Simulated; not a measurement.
## HfTe2 monolayer (2H) under uniaxial strain along the armchair direction, normal to a, with the width clamped

Wanted: the shifts of the zone-centre modes of HfTe2 monolayer (2H) with strain.

Calculated with an electronic-structure code; DFT LDA, scalar-relativistic, plane waves, PAW; PAW set soft_1.

**1. Set-up**

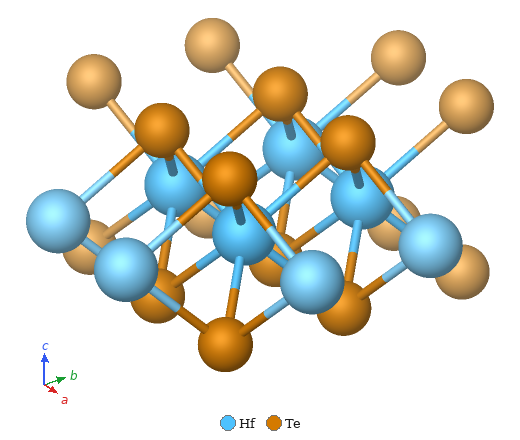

The starting structure, seen slightly off an axis (hafnium blue, tellurium orange). 2×2×1 cells are drawn. Some periodic images of atoms are drawn too.

The cell holds 3 atoms: 1 Hf and 2 Te. Cell: a = 3.950 Å, b = 3.950 Å, c = 31.000 Å, α = 90.0°, β = 90.0°, γ = 120.0°. Vacuum lies along c. The height across the vacuum is the one that the program set for its solve, not the one typed.

**2. Bringing the structure to rest**

The cell and atoms are relaxed, since residual forces and stress would shift the frequencies. The program lengthens the typed cell of 20.0 Å along the normal to 31.0 Å, as its cut-off of the electrostatics needs, and moves no atom.

File input.yaml:

```yaml
crystal:
  lattice:
    - [3.95, 0.0, 0.0]
    - [-1.975, 3.4208, 0.0]
    - [0.0, 0.0, 20.0]
  atoms:
    - { symbol: Hf, position: [0.333333, 0.666667, 0.5] }
    - { symbol: Te, position: [0.666667, 0.333333, 0.59] }
    - { symbol: Te, position: [0.666667, 0.333333, 0.41] }
  periodic: [true, true, false]
kpoints:
  mp_grid: { grid: [12, 12, 1] }
hamiltonian:
  xc: lda
  pseudopotentials: { kind: paw, paw: { folder: soft_1 }, xc_functional: pbe }
scf:
  occupations: { method: gaussian, width: 0.02 }
output:
  forces: true
  stress: true
  eigenvalues: true
  write_density: true
  write_potential: true
  elf: true
  volumetric_format: npy
relax:
  adjacent_minimum: "off"
  f_tol: 0.005
  max_steps: 80
  cell: { stress_2d_tol: 0.02 }
```

Run with:

```
dft run input.yaml --threads 4 --pin off --max-ram 16384MiB --backend cpu --events-out ev --progress --plain --runs-dir out
```

Numbers of over 12 decimals in the logs are rounded to 6 here.

The log of the run:

```text
Warning: crystal.periodic: the lattice vector that does not repeat stood 0.000° off the slab's normal, 20.000 Å along it as the deck builds it. The run solves the slab on a vector along the normal, 31.000 Å long, with every atom where it was (on the deck's vector they left 16.40 Å outside them, and the widest stretch free of ions among them is 1.80 Å). A fractional position that the run reports is one of the run's ce [...]
Warning: the atoms were moved onto the symmetric positions of the space group found under crystal.symmetry.tolerance 1.0e-5 (fractional; no operation is sought that the atoms, as they stand in a round, miss by more than twice it, and no atom is moved by as much as it), and the run uses the moved positions. Before a round's move an operation carried an atom to 5.27e-6 Å from where it should land, the largest such dist [...]
crystal.periodic: the lattice vector that does not repeat stood 0.000° off the slab's normal, 20.000 Å along it as the deck builds it. The run solves the slab on a vector along the normal, 31.000 Å long, with every atom where it was (on the deck's vector they left 16.40 Å outside them, and the widest stretch free of ions among them is 1.80 Å). A fractional position that the run reports is one of the run's cell, which [...]
Engine: dft, aarch64-unknown-linux-gnu
Pseudopotentials: kind: paw
Pseudopotential: Hf, paw, valence charge 26, recommended cutoff 420 eV (normal), soft_1/Hf.paw
Pseudopotential: Te, paw, valence charge 16, recommended cutoff 420 eV (normal), soft_1/Te.paw
Functional definition: SPW92
  exchange = slater_x
  correlation = pw_c
Crystal: 3 atoms, lattice volume = 418.877 Å³
Basis set: ecut = 420 eV, 8287 PW (Γ)
Bands: 35, of which v1, the nominal top of the filled ones, is band 29 counted from 1 (28 counted from 0)
Symmetry: 12 space group operations
Space group: P-6m2 (ITA 187), of the structure as read, at distance tolerance 7.5e-5 Å
k-points: 19 of 144 (time reversal used)
Non-local potential: Hf, projectors of the file, l = 0: 3, l = 1: 2, l = 2: 2, l = 3: 3
Non-local potential: Te, projectors of the file, l = 0: 2, l = 1: 2, l = 2: 2, l = 3: 1
PAW form: soft (Blöchl's): semilocal exchange-correlation on the pseudo side does not see the compensation charge
PAW frozen core: Hf, regenerated for the run's functional, and the local potential with it (the file was generated under x = pbe(κ = 0.804, μ = 0.219515), c = pbe(β = 0.066725))
PAW frozen core: Te, regenerated for the run's functional, and the local potential with it (the file was generated under x = pbe(κ = 0.804, μ = 0.219515), c = pbe(β = 0.066725))
PAW one-centre angular grid: Hf, 590 points (default); XC on 64 Gauss nodes
PAW one-centre angular grid: Te, 590 points (default); XC on 64 Gauss nodes
Initial density: superposition of atomic densities (neutral atoms: chi_scale 0, normalization atom)
Initial wavefunctions: pseudopotential atomic-orbital guess
Functional: x = slater, c = lda
iter 1 solved again at ethr=2.30e-3 eV; its pass at ethr=3.10e-3 eV (dr2=1.33e0 eV) is discarded
SCF iter   1: F=—  HF=-29134.143175 eV  |F-HF|=—  |Δ(HF+E_count)|=         —  Δρ=1.43e-2  dr2=1.32e0  ethr=2.30e-3  ⟨swp⟩=1.2  Hψ=4987  notcnv=0
preconditioner: auto → Resta (q_TF=auto, 1.962 Å⁻¹)  ε∞=1.8  [insulator: Δε(μ)=0.796 eV  Ē_g=11.014 eV  σ=0.020 eV  W_gap=1.00  n_scr=60 (ndim 8)  ℏωp=9.9 eV  f_vac=0.752  D(μ)=0.00/eV (n_scr^D=0)  ε∞_Penn≈1.8  vacuum switching on, ρ_ref=8.8e-3 e/Å³]
SCF iter   2: F=—  HF=-29133.816253 eV  |F-HF|=—  |Δ(HF+E_count)|=   3.27e-1  Δρ=6.68e-3  dr2=3.30e-1  ethr=2.28e-3  ⟨swp⟩=4.2  Hψ=1297  notcnv=0
SCF iter   3: F=—  HF=-29133.793003 eV  |F-HF|=—  |Δ(HF+E_count)|=   2.32e-2  Δρ=4.39e-3  dr2=2.58e-1  ethr=5.69e-4  ⟨swp⟩=5.3  Hψ=1709  notcnv=0  defer=3
SCF iter   4: F=—  HF=-29133.750448 eV  |F-HF|=—  |Δ(HF+E_count)|=   4.26e-2  Δρ=1.44e-3  dr2=7.03e-3  ethr=4.45e-4  ⟨swp⟩=3.9  Hψ=1090  notcnv=0  defer=17
SCF iter   5: F=—  HF=-29133.750297 eV  |F-HF|=—  |Δ(HF+E_count)|=   1.51e-4  Δρ=3.90e-4  dr2=3.47e-4  ethr=1.21e-5  ⟨swp⟩=3.4  Hψ=1479  notcnv=0  defer=22
SCF iter   6: F=—  HF=-29133.750270 eV  |F-HF|=—  |Δ(HF+E_count)|=   2.68e-5  Δρ=1.21e-4  dr2=3.22e-5  ethr=5.99e-7  ⟨swp⟩=3.5  Hψ=1458  notcnv=0  defer=22
SCF iter   7: F=—  HF=-29133.750353 eV  |F-HF|=—  |Δ(HF+E_count)|=   8.30e-5  Δρ=4.90e-5  dr2=8.63e-6  ethr=5.55e-8  ⟨swp⟩=2.9  Hψ=1453  notcnv=0  defer=22
SCF iter   8: F=—  HF=-29133.750347 eV  |F-HF|=—  |Δ(HF+E_count)|=   6.76e-6  Δρ=1.62e-5  dr2=9.42e-7  ethr=1.49e-8  ⟨swp⟩=2.8  Hψ=1374  notcnv=0  defer=22
SCF iter   9: F=-29133.750346 eV  HF=-29133.750346 eV  |F-HF|=3.32e-8  |Δ(HF+E_count)|=   4.04e-7  Δρ=5.01e-6  dr2=6.61e-8  ethr=1.72e-10  ⟨swp⟩=22.1  Hψ=7882  notcnv=0
SCF 1 converged in 9 iterations: F = -29133.750346 eV  dr2 = 6.61e-8
  greatest PAW one-centre occupation: 0.999 electrons in one spin orbital (limit 2), on the Te atom at site 2 (counted from 0), in its partial waves of l = 2
relax step   1: F+E_penalty+E_count = -29133.75034628 eV  Δ(F+E_penalty+E_count) = +0.000e0 eV  max|allowed force component| = 1.133e-1 eV/Å  Δτ_max = 0.0000 Å  P = -3.124 N/m  Ω = 418.877 Å³  fix = [c, alpha, beta]  reactions: c -0.000 N/m  (9 SCF iters, dr2 threshold 1.00e-7 eV, accepted)
Crystal: 3 atoms, lattice volume = 389.078 Å³
Basis set: ecut = 420 eV, 7615 PW (Γ)
Initial density: handed on by an earlier stage of this run
Initial wavefunctions: those handed on with the density
iter 1 solved again at ethr=1.90e-4 eV; its pass at ethr=3.10e-3 eV (dr2=1.10e-1 eV) is discarded
SCF iter   1: F=—  HF=-29133.867914 eV  |F-HF|=—  |Δ(HF+E_count)|=         —  Δρ=2.12e-3  dr2=1.14e-1  ethr=1.90e-4  ⟨swp⟩=3.6  Hψ=4704  notcnv=0
preconditioner: auto → Resta (q_TF=auto, 1.987 Å⁻¹)  ε∞=1.8  [insulator: Δε(μ)=0.088 eV  Ē_g=11.314 eV  σ=0.020 eV  W_gap=1.00  n_scr=48 (ndim 8)  ℏωp=10.3 eV  f_vac=0.754  D(μ)=0.02/eV (n_scr^D=0)  ε∞_Penn≈1.8  vacuum switching on, ρ_ref=9.3e-3 e/Å³]
SCF iter   2: F=—  HF=-29133.867318 eV  |F-HF|=—  |Δ(HF+E_count)|=   5.96e-4  Δρ=2.39e-3  dr2=1.15e-1  ethr=1.90e-4  ⟨swp⟩=5.1  Hψ=1423  notcnv=0
SCF iter   3: F=—  HF=-29133.850313 eV  |F-HF|=—  |Δ(HF+E_count)|=   1.70e-2  Δρ=5.98e-4  dr2=1.50e-3  ethr=1.90e-4  ⟨swp⟩=3.8  Hψ=1053  notcnv=0  defer=1
SCF iter   4: F=—  HF=-29133.849917 eV  |F-HF|=—  |Δ(HF+E_count)|=   3.96e-4  Δρ=1.67e-4  dr2=7.44e-5  ethr=2.58e-6  ⟨swp⟩=3.6  Hψ=1551  notcnv=0  defer=1
SCF iter   5: F=—  HF=-29133.849944 eV  |F-HF|=—  |Δ(HF+E_count)|=   2.65e-5  Δρ=9.16e-5  dr2=2.23e-5  ethr=1.28e-7  ⟨swp⟩=2.9  Hψ=1414  notcnv=0  defer=1
[...]
iter 1 solved again at ethr=1.36e-5 eV; its pass at ethr=3.10e-3 eV (dr2=7.89e-3 eV) is discarded
SCF iter   1: F=—  HF=-29133.845064 eV  |F-HF|=—  |Δ(HF+E_count)|=         —  Δρ=8.48e-4  dr2=8.62e-3  ethr=1.36e-5  ⟨swp⟩=4.0  Hψ=3867  notcnv=0
preconditioner: auto → Resta (q_TF=auto, 1.987 Å⁻¹)  ε∞=1.8  [insulator: Δε(μ)=0.150 eV  Ē_g=11.340 eV  σ=0.020 eV  W_gap=1.00  n_scr=48 (ndim 8)  ℏωp=10.3 eV  f_vac=0.757  D(μ)=0.00/eV (n_scr^D=0)  ε∞_Penn≈1.8  vacuum switching on, ρ_ref=9.3e-3 e/Å³]
SCF iter   2: F=—  HF=-29133.844885 eV  |F-HF|=—  |Δ(HF+E_count)|=   1.79e-4  Δρ=6.09e-4  dr2=8.18e-3  ethr=1.36e-5  ⟨swp⟩=4.2  Hψ=1236  notcnv=0
SCF iter   3: F=—  HF=-29133.843650 eV  |F-HF|=—  |Δ(HF+E_count)|=   1.23e-3  Δρ=2.44e-4  dr2=2.06e-4  ethr=1.36e-5  ⟨swp⟩=3.0  Hψ=1072  notcnv=0
SCF iter   4: F=—  HF=-29133.843676 eV  |F-HF|=—  |Δ(HF+E_count)|=   2.54e-5  Δρ=7.06e-5  dr2=1.25e-5  ethr=3.56e-7  ⟨swp⟩=3.8  Hψ=1526  notcnv=0
SCF iter   5: F=—  HF=-29133.843664 eV  |F-HF|=—  |Δ(HF+E_count)|=   1.15e-5  Δρ=3.09e-5  dr2=2.39e-6  ethr=2.15e-8  ⟨swp⟩=2.7  Hψ=1391  notcnv=0
iter 6 did not close the SCF: its close was put off until two iterations running show no level that it waits for move by more than its bar (scf_convergence_deferred on its scf_iter line)
SCF iter   6: F=-29133.843663 eV  HF=-29133.843664 eV  |F-HF|=1.43e-7  |Δ(HF+E_count)|=   6.58e-7  Δρ=6.13e-6  dr2=1.70e-7  ethr=5.17e-10  ⟨swp⟩=17.6  Hψ=7980  notcnv=0
SCF iter   7: F=-29133.843664 eV  HF=-29133.843664 eV  |F-HF|=3.64e-11  |Δ(HF+E_count)|=   3.95e-8  Δρ=2.12e-6  dr2=1.31e-8  ethr=2.92e-10  ⟨swp⟩=12.1  Hψ=6356  notcnv=0
SCF 3 converged in 7 iterations: F = -29133.843664 eV  dr2 = 1.31e-8
relax step   3: F+E_penalty+E_count = -29133.84366355 eV  Δ(F+E_penalty+E_count) = +6.278e-3 eV  max|allowed force component| = 2.954e-1 eV/Å  Δτ_max = 0.0296 Å  P = +0.409 N/m  Ω = 388.191 Å³  energy of the carried Pulay correction = +1.781e-3 eV  fix = [c, alpha, beta]  (7 SCF iters, dr2 threshold 3.00e-7 eV, rejected (line search))
[...]
relax step   4: F+E_penalty+E_count = -29133.85068085 eV  Δ(F+E_penalty+E_count) = -7.389e-4 eV  max|allowed force component| = 2.435e-3 eV/Å  Δτ_max = 0.0053 Å  P = +0.003 N/m  Ω = 388.057 Å³  energy of the carried Pulay correction = +1.789e-3 eV  fix = [c, alpha, beta]  reactions: c +0.000 N/m  (11 SCF iters, accepted)
Initial wavefunctions: pseudopotential atomic-orbital guess (no wavefunctions were taken with the density)
iter 1 solved again at ethr=3.65e-7 eV; its pass at ethr=3.10e-3 eV (dr2=2.12e-4 eV) is discarded
SCF iter   1: F=—  HF=-29133.848953 eV  |F-HF|=—  |Δ(HF+E_count)|=         —  Δρ=4.45e-5  dr2=1.61e-6  ethr=3.65e-7  ⟨swp⟩=6.9  Hψ=7118  notcnv=0
preconditioner: auto → Resta (q_TF=auto, 1.988 Å⁻¹)  ε∞=1.8  [insulator: Δε(μ)=0.109 eV  Ē_g=11.305 eV  σ=0.020 eV  W_gap=1.00  n_scr=48 (ndim 8)  ℏωp=10.3 eV  f_vac=0.755  D(μ)=0.00/eV (n_scr^D=0)  ε∞_Penn≈1.8  vacuum switching on, ρ_ref=9.3e-3 e/Å³]
SCF iter   2: F=—  HF=-29133.849032 eV  |F-HF|=—  |Δ(HF+E_count)|=   7.93e-5  Δρ=2.39e-5  dr2=7.69e-7  ethr=2.77e-9  ⟨swp⟩=4.1  Hψ=1845  notcnv=0
SCF iter   3: F=—  HF=-29133.849032 eV  |F-HF|=—  |Δ(HF+E_count)|=   6.90e-8  Δρ=1.12e-5  dr2=2.31e-7  ethr=1.33e-9  ⟨swp⟩=2.6  Hψ=1324  notcnv=0
SCF iter   4: F=—  HF=-29133.849032 eV  |F-HF|=—  |Δ(HF+E_count)|=   3.42e-8  Δρ=5.89e-6  dr2=2.17e-7  ethr=3.99e-10  ⟨swp⟩=3.4  Hψ=1212  notcnv=0
SCF iter   5: F=—  HF=-29133.849032 eV  |F-HF|=—  |Δ(HF+E_count)|=   2.24e-8  Δρ=2.00e-6  dr2=8.12e-9  ethr=3.74e-10  ⟨swp⟩=2.2  Hψ=787  notcnv=0
SCF iter   6: F=—  HF=-29133.849032 eV  |F-HF|=—  |Δ(HF+E_count)|=   3.00e-9  Δρ=4.26e-7  dr2=4.18e-10  ethr=1.40e-11  ⟨swp⟩=3.3  Hψ=1485  notcnv=0
SCF iter   7: F=—  HF=-29133.849032 eV  |F-HF|=—  |Δ(HF+E_count)|=  2.33e-10  Δρ=1.36e-7  dr2=2.46e-11  ethr=1.00e-12  ⟨swp⟩=3.1  Hψ=1498  notcnv=0
SCF iter   8: F=—  HF=-29133.849032 eV  |F-HF|=—  |Δ(HF+E_count)|=  3.64e-11  Δρ=3.16e-8  dr2=2.80e-12  ethr=1.00e-12  ⟨swp⟩=1.5  Hψ=718  notcnv=0
SCF iter   9: F=-29133.849032 eV  HF=-29133.849032 eV  |F-HF|=1.09e-11  |Δ(HF+E_count)|=  2.55e-11  Δρ=4.22e-9  dr2=6.30e-14  ethr=1.00e-12  ⟨swp⟩=11.7  Hψ=4731  notcnv=0
SCF 5 converged in 9 iterations: F = -29133.849032 eV  dr2 = 6.30e-14
relax step   5: F+E_penalty+E_count = -29133.84903180 eV  Δ(F+E_penalty+E_count) = +1.649e-3 eV  max|allowed force component| = 1.993e-3 eV/Å  Δτ_max = 0.0000 Å  P = -0.003 N/m  Ω = 388.057 Å³  fix = [c, alpha, beta]  reactions: c -0.000 N/m  stress off target by 2.76e-3 N/m on what of the cell is left free  SCF on the basis re-selected at this cell (its energy is not comparable with the rows above)  (9 SCF iters)
basis re-selected at this cell: Δ(F+E_penalty+E_count) = +1.649e-3 eV, ΔP = -0.006 N/m vs the last step (what re-selecting the basis moved, of the pressure what is left beyond the Pulay correction that the steps carried, after the strain that the cell walked since its last selection, with what the two solves' SCF thresholds leave and, on support functions, any second-order correction that the steps lacked; it is no m [...]
WARN: The output density's exchange-correlation potential varies sharply where the density is thin. Do not read a vacuum level from v_tot or v_xc, or from such a field of the output density. On a cell that repeats whose density bears no net charge and no dipole along the vacuum's axis use v_es (v_loc + v_h of the components); under efield.dipole_correction with no amplitude use v_es + v_field, which holds any externa [...]
SCF converged after 9 iterations
Free energy (F): -29133.849032 eV
Harris-Foulkes:  -29133.849032 eV  (|F-HF|=1.09e-11)
Internal energy: -29133.849031 eV  (E = F + TS)
E sigma→0 (E₀):  -29133.849032 eV
Entropy (-TS):   -0.000000 eV (-0.000 meV/atom)
Fermi energy:    -5.479213 eV
--- Per-component energies (eV) ---
  E_band       = -1582.685525
  E_kinetic    = 756.534746
  E_local      = -158378.979770  (includes V_loc(G=0)·N_el)
  E_nonlocal   = 218.071053
  E_hartree    = 78574.188243
  E_xc         = -507.722642
  E_vxc        = -459.405671  (∫ρ·V_xc dr)
  E_paw        = -16494.434699  (= ΣΔE_a)
  E_vpaw       = -867.282602  (= ΣTr[D̂ρ^β])
  E_aug_tail   = 0.000265  (compensation charges beyond the density's cutoff)
  E_ewald      = 66694.679400
  E_core_change = 3.814372  (= ΣΔE_core)
  E_smearing   = -0.000000  (= −TS)
  E_closure    = -0.000000  (closes the sum)
  Σ components = -29133.849032   (vs F -29133.849032, Δ=0.00e0)
--- Forces (eV/Å), atoms counted from 1 ---
  atom   1  Hf     0.00000000     0.00000000     0.00000000
  atom   2  Te    -0.00000000     0.00000000    -0.00199290
  atom   3  Te     0.00000000     0.00000000     0.00199290
  max |Σ_I F_I| component: 3.47e-16 eV/Å
--- 2D stress c σ (N/m, compression-positive) ---
       -0.002757       0.000000       0.000000
        0.000000      -0.002757       0.000000
        0.000000       0.000000      -0.000000
  P = ½ c Tr σ = -0.0028 N/m
--- Band table (eV; the first three rows and the last of 19) ---
  k-point 0: bands = [... 25 lower, -6.5182, -6.5182, -5.5319, -5.5319, -4.3120, -2.0736, -2.0736, -1.9077, ... 2 higher]
  k-point 1: bands = [... 25 lower, -6.6422, -6.4662, -5.6864, -5.6707, -4.3592, -2.2530, -2.2262, -2.0123, ... 2 higher]
  k-point 2: bands = [... 25 lower, -6.9878, -6.3282, -6.0442, -5.9894, -4.5760, -2.6009, -2.2960, -2.2306, ... 2 higher]
  k-point 18: bands = [... 25 lower, -8.6378, -7.9923, -7.7425, -6.3965, -4.2971, -3.2542, -1.8565, -1.3648, ... 2 higher]
--- Relaxed structure (4 steps of the walk, 3 accepted, 1 SCFs on fresh bases) ---
  F+E_penalty+E_count = -29133.84903180 eV   max|allowed force component| = 1.993e-3 eV/Å   (the final SCF, on the basis selected at the relaxed cell)
  cell:  # Å, volume = 388.0574 Å³
    - [3.801910, 0, 0]
    - [-1.900955, 3.292551, 0]
    - [0, 0, 31.0]
  atoms:
    - { symbol: Hf, position: [0.333333, 0.666667, 0.322581] }
    - { symbol: Te, position: [0.666667, 0.333333, 0.381628] }
    - { symbol: Te, position: [0.666667, 0.333333, 0.263534] }
```

It took 38 s on 4 threads of Arm Neoverse V2, shared host; peak memory 0.79 GiB; 2.5 min of CPU time.

Step by step:

```
step  energy less that of the first step (eV)  largest force component (eV/Å)  volume (Å³)
   1                                   0.0000                          0.1133       418.88
   2                                  -0.0996                          0.0826       389.08
   3                                  -0.0933                          0.2954       388.19
   4                                  -0.1003                          0.0024       388.06
  5*                                  -0.0987                          0.0020       388.06
```

Relaxation steps marked * repeat the geometry before them on a plane-wave basis chosen anew for their cell, so energy and pressure can jump there. Relaxation step 3 was tried and not accepted.

Forces are held to the 12 operations that the run works with; a distortion that breaks them can't arise in this run.

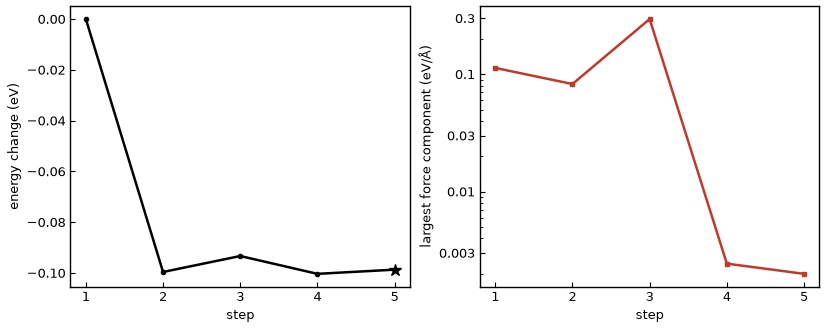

Energy and largest force along the relaxation. Stars mark steps on a basis chosen anew.

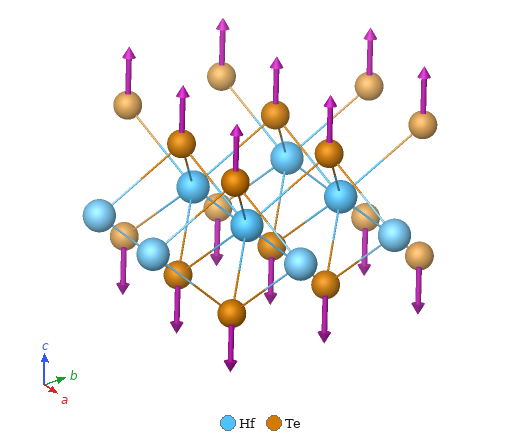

Displacements in the relaxation, exaggerated, measured against the changing cell; the longest in the cell stands for 0.03 Å. 2×2×1 cells are drawn. Some periodic images of atoms are drawn too.

```
cell as run  before  after  change
      a (Å)   3.950  3.802  -3.7 %
      b (Å)   3.950  3.802  -3.7 %
```

The atoms that moved most (Å, along periodic axes as changes of fractional coordinates times the final cell, across vacuum about the mean position):

```
atom     dx     dy      dz  length
 Te2  0.000  0.000   0.030   0.030
 Te3  0.000  0.000  -0.030   0.030
```

The relaxed structure:

```
Hf Te
1.0
     3.80191    0.00000    0.00000
    -1.90095    3.29255    0.00000
     0.00000    0.00000   31.00000
Hf Te
1 2
Direct
  0.33333 0.66667 0.32258
  0.66667 0.33333 0.38163
  0.66667 0.33333 0.26353
```

This step gave:

- gap on the k-mesh: 0.1092 eV
- area per atom: 4.173 Å²

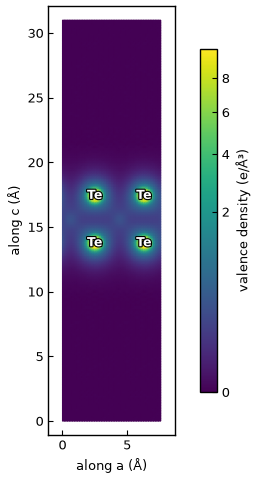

Valence density in the ac plane at fractional y = 0.333, with atoms of Te within 0.2 Å of it. It is the smooth field of the valence electrons, not physical close to the nuclei. The colour scale is stretched toward low values.

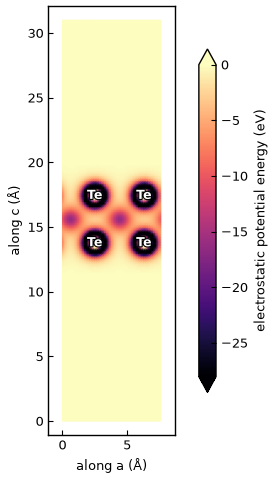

Electrostatic potential energy in the ac plane at fractional y = 0.333, with atoms of Te within 0.2 Å of it. With pseudopotentials it is smooth inside the atoms' cores, unlike the true potential.

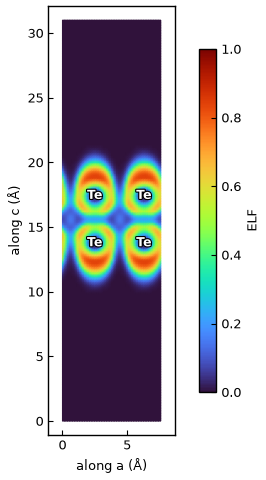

ELF in the ac plane at fractional y = 0.333, with atoms of Te within 0.2 Å of it. It is the smooth field of the valence electrons, not physical close to the nuclei.

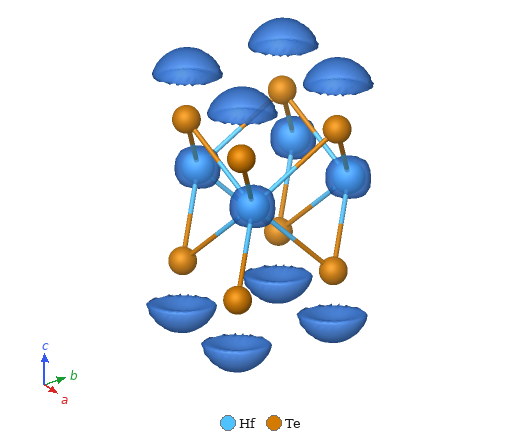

Surface of ELF = 0.78. 2×2×1 cells are drawn.

The relaxation ends with a largest force component of 0.0020 eV/Å.

(Part 1 of 3 ends here.)

[Logs are printed without paths, hosts, clocks, repeated set-up lines and the standing remarks that a program may print on its own settings, such as how far it seeks lower states.]

[Hosts, paths, dates, database ids (printed as entryN), source tags and the programs' standing remarks are cut or masked in the printed files.]
